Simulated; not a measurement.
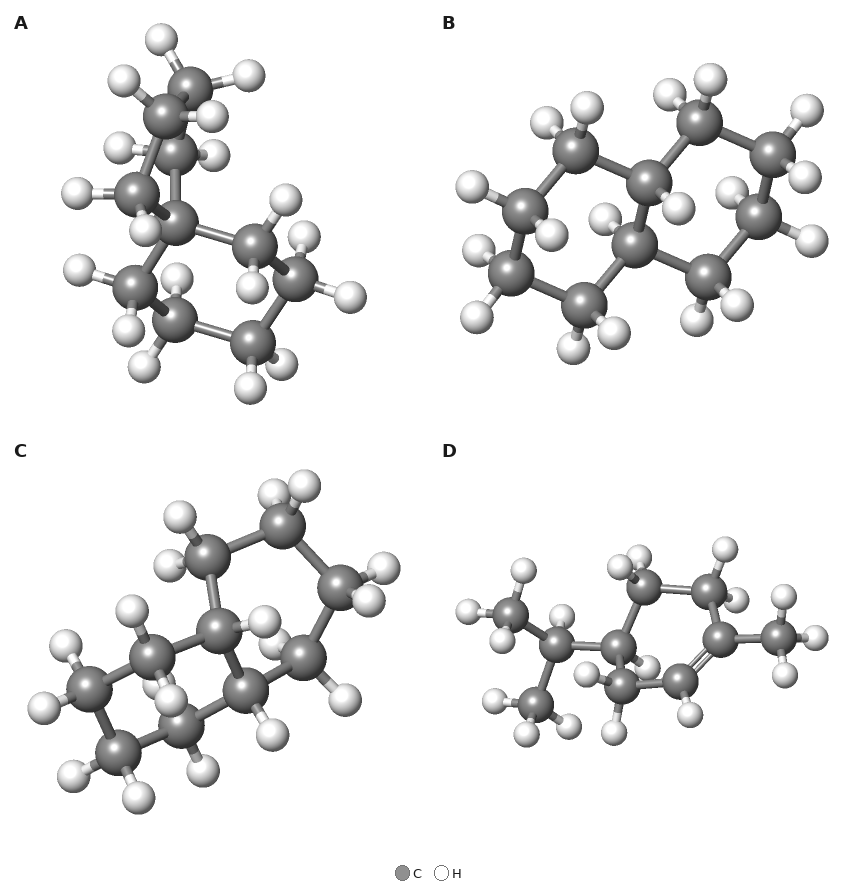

The picture comes from a calculation with the program.

Question: Which panel belongs to which SMILES?
(1) C1CC[C@H]2CCCC[C@@H]2C1
(2) C1CC[C@H]2CCCC[C@H]2C1
(3) CC1=CC[C@@H](C(C)C)CC1
(4) C1CCC2(CC1)CCCC2

Answer: A is (4), B is (1), C is (2), D is (3).

Time and hardware: 4 timed runs behind this took 15 to 31 s of wall time each, on one NVIDIA H100 GPU, with 4 threads of AMD EPYC 7R13. Shared hosts and GPUs; development build.
